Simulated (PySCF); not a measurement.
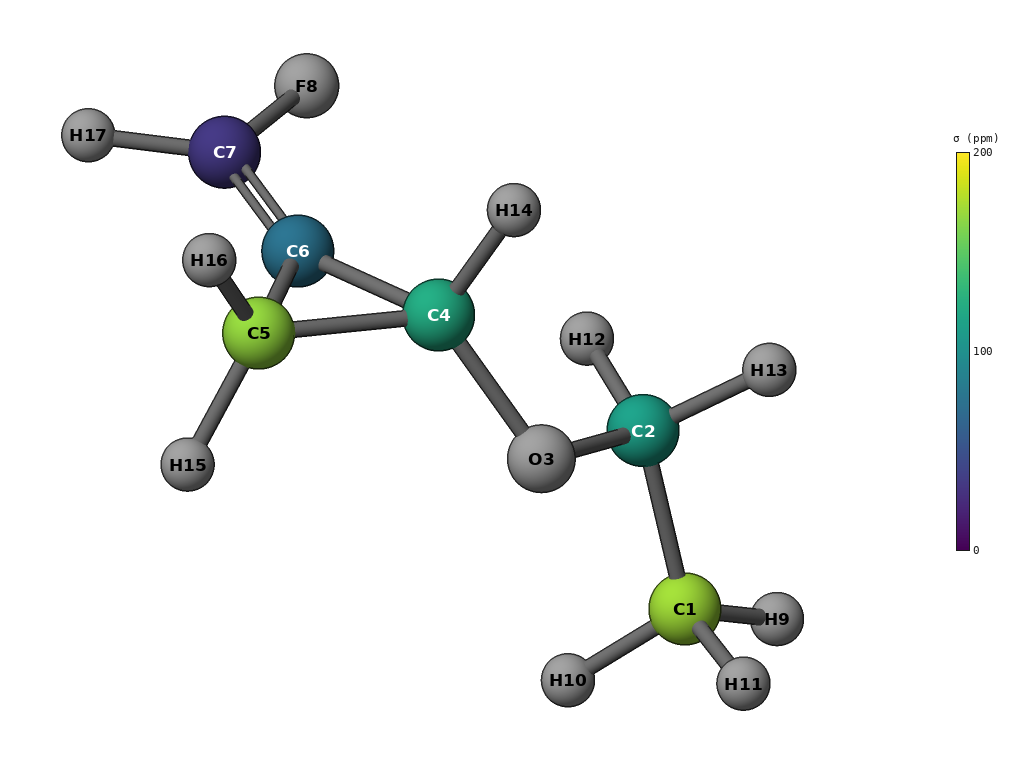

Atoms are coloured by their isotropic NMR shieldings (C only, the others grey). Geometry: a frame of a GFN2-xTB molecular-dynamics simulation, not a minimum. Properties computed with GIAO PBE0/pcSseg-1 NMR shielding, non-relativistic, gas phase (PySCF 2.14.0).

List the isotropic NMR shieldings of the C atoms.

```tsv
atom	σ (ppm)
C1	171.5
C2	112.7
C4	122.1
C5	168.3
C6	75.6
C7	33.6
```

Cost: the PBE0/pcSseg-1 NMR shielding run behind this (17 atoms in its input) took 82 s on one thread (processor not recorded).
